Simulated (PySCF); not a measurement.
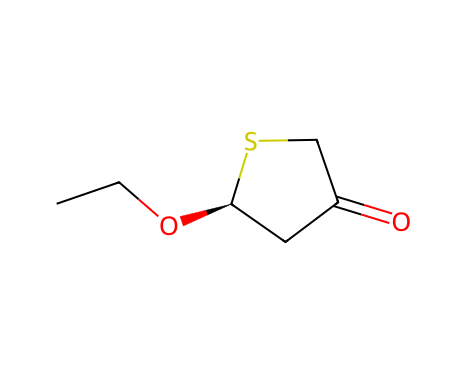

A structural formula.

Write the SMILES.

CCO[C@@H]1CC(=O)CS1

Give the formula, hydrogens included.

C6H10O2S.

An optimisation with GFN2-xTB gave a structure of which point group?

C1.

The parts below concern this one geometry. Atoms keep their numbers from picture to picture. The geometry was computed by an optimisation with GFN2-xTB. No frequency run is at hand to confirm it as a minimum.

**Shape**

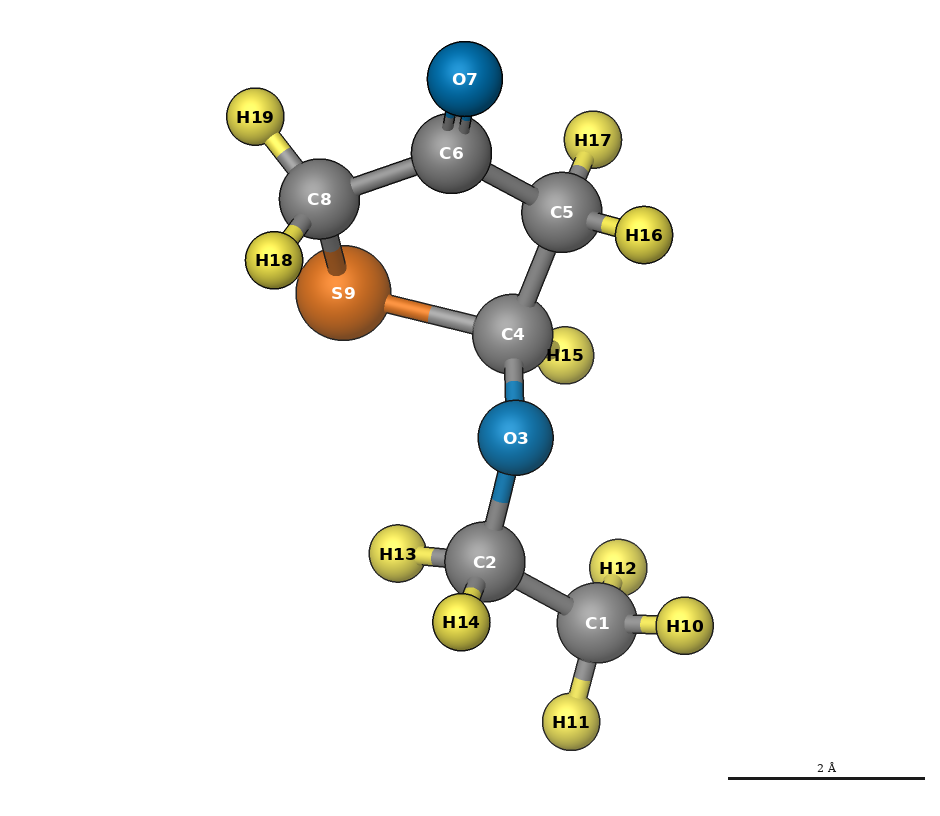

The atoms are numbered. No frequency run is at hand to confirm it as a minimum.

What is the geometry at C2?

C2 has 4 neighbours (C1 at 1.52, O3 at 1.42, H13 at 1.10, H14 at 1.09 Å); the arrangement is tetrahedral.

Describe the coordination of atom 9.

S9 has 2 neighbours (C4 at 1.85, C8 at 1.81 Å); the arrangement is bent.

How are the neighbours of atom 5 arranged?

C5 has 4 neighbours (C4 at 1.52, C6 at 1.51, H16 at 1.09, H17 at 1.09 Å); the arrangement is tetrahedral.

What is the geometry at C4?

C4 has 4 neighbours (O3 at 1.39, C5 at 1.52, S9 at 1.85, H15 at 1.10 Å); the arrangement is tetrahedral.

What is the dihedral angle C5–C4–S9–C8?

36° in size, that is gauche.

**Electronic properties**

No frequency run is at hand to confirm it as a minimum. Properties computed with PBE0/pcSseg-1, gas phase (PySCF 2.14.0).

Give the LUMO energy (Kohn–Sham orbital) at this level.

−0.76 eV.

What is the HOMO energy (Kohn–Sham orbital)?

−6.83 eV.

Give the dipole moment at this level.

2.87 D.

**Ring current**

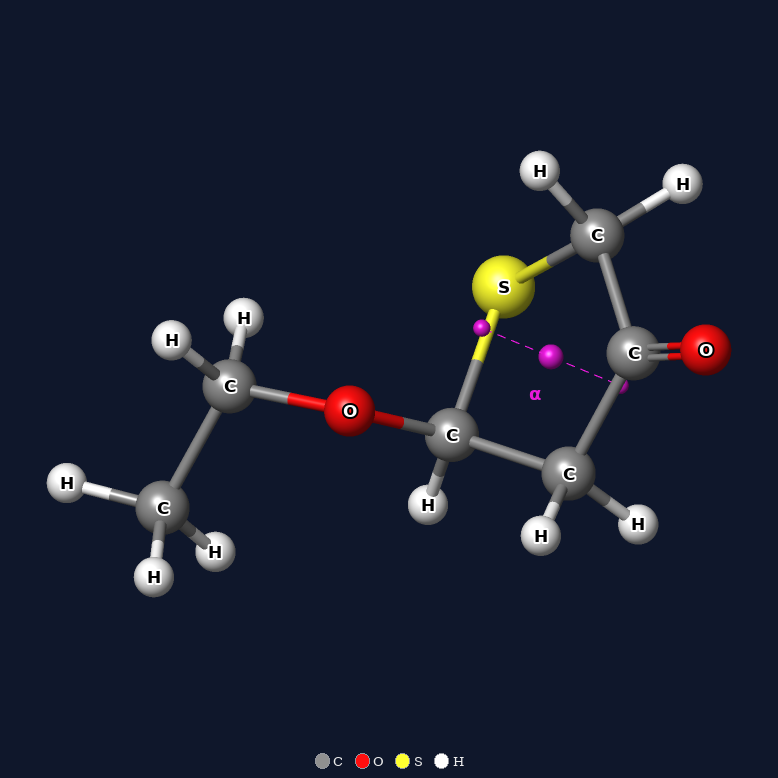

The small points mark where nucleus-independent chemical shifts (NICS) were computed: at the centre of each lettered ring and 1 Å above and below it. No frequency run is at hand to confirm it as a minimum. Method: GIAO PBE0/pcSseg-1 NMR shielding, non-relativistic, gas phase (PySCF 2.14.0).

Give NICS(0), NICS(1) and the out-of-plane component NICS(1)zz for each ring (means of the two sides).

```csv
ring,members,NICS(0),NICS(1),NICS(1)zz
α,C4S,−1.5,−2.6,−2.8
```

Values in ppm.

What do the values say about the ring currents?

Ring α: weak, as in a non-aromatic ring. NICS is one index among several.

**NMR shielding**

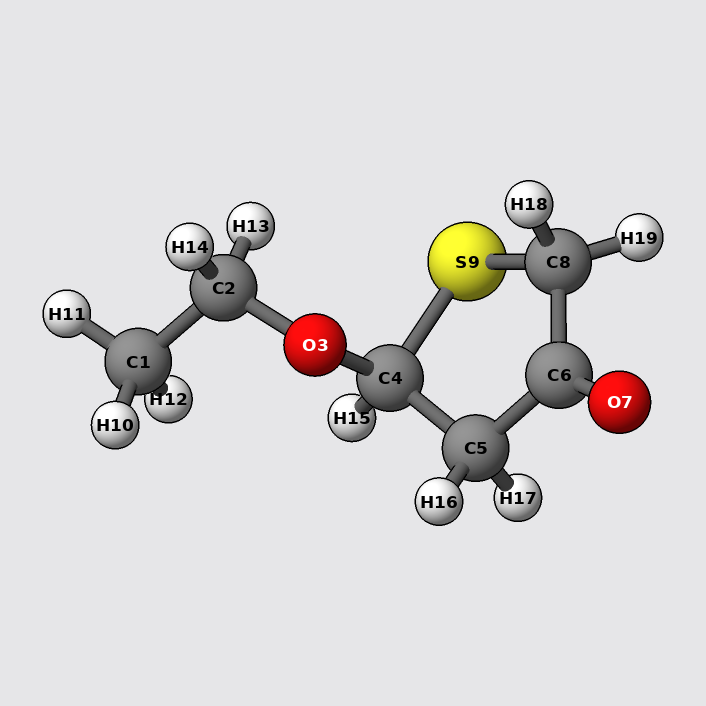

No frequency run is at hand to confirm it as a minimum. Properties computed with GIAO PBE0/pcSseg-1 NMR shielding, non-relativistic, gas phase (PySCF 2.14.0). Principal shieldings σ11 ≤ σ22 ≤ σ33, span Ω = σ33 − σ11, skew κ = 3(σiso − σ22)/Ω.

Give the shielding tensors of the S atoms.

```
atom    σ11    σ22    σ33   σiso      Ω     κ
  S9  318.7  385.8  767.0  490.5  448.3  0.70
```

Shieldings and span in ppm.

Cost: the PBE0/pcSseg-1 NMR shielding run behind this (19 atoms in its input) needed 39 s on one thread (processor not recorded).
